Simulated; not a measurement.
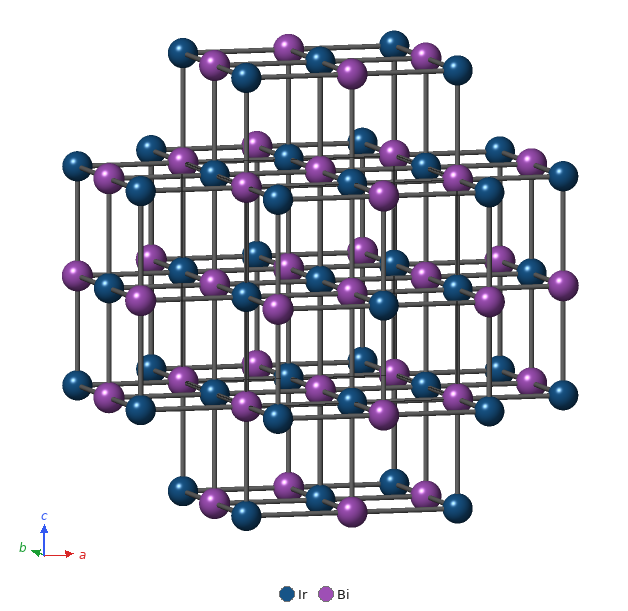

Structure drawing (ball-and-stick), viewed slightly off an axis. The conventional unit cell is outlined; an atom on or near a face, edge or corner is repeated at each equivalent position. Neighbours across the faces are drawn wherever a bond reaches them.

BiIr, rock salt (NaCl type), space group Fm-3m (No. 225), a = 5.626 Å, b = 5.626 Å, c = 5.626 Å, α = 90.00°, β = 90.00°, γ = 90.00°. Starting structure: a structure type filled with these elements by a generator (whether the compound takes this form wasn't checked). Earlier steps of the study, as a rule a relaxation of our own, may have changed the cell and positions, so they can lie some per cent off the listed ones. It was run through an electronic-structure code as a DFT input.

This one geometry was computed with an electronic-structure code (DFT, plane waves, PAW) at five levels of theory: PBEsol, LDA, PBE with spin-orbit coupling, r2SCAN and PBE.

Q: Which level gives the highest pressure at this volume, and what does that say about its equilibrium volume?

A: Highest: PBE with spin-orbit coupling (1.2 GPa), which points to the largest equilibrium volume. Lowest, with the smallest volume: LDA (-8.0 GPa). Levels within 0.5 GPa of each other can't be told apart.

Q: How does the band gap change with the level of theory?

A: All levels give a metal.

Q: Collect the results in a table.

A:
| level | cutoff (eV) | k-mesh of the run's cell | gap (eV) | pressure (GPa) |
| --- | --- | --- | --- | --- |
| PBEsol | 420 | 10×10×10 | metal | -5.4 |
| LDA | 420 | 10×10×10 | metal | -8.0 |
| PBE with spin-orbit coupling | 420 | 10×10×10 | metal | 1.2 |
| r2SCAN | 500 | 10×10×10 | metal | -3.6 |
| PBE | 420 | 10×10×10 | metal | 0.0 |

Gaps are taken on the k-mesh, the band path or extra points of each run.

Wall-clock times with 2 atoms in the input: LDA single point, 1.4 s; PBEsol single point, 1.5 s; r2SCAN single point, 3.7 s; PBE single point, 9.4 s; PBE single point with spin-orbit coupling, 11 s. They ran on 2 threads of Arm Neoverse V2. Launch command: `dft run input.yaml --threads 2 --pin off --max-ram 2662MiB --backend cpu --events-out ev --progress --plain --runs-dir out`. This isn't a like-for-like benchmark. The hosts were shared, so the times are rough. The program was a development build.
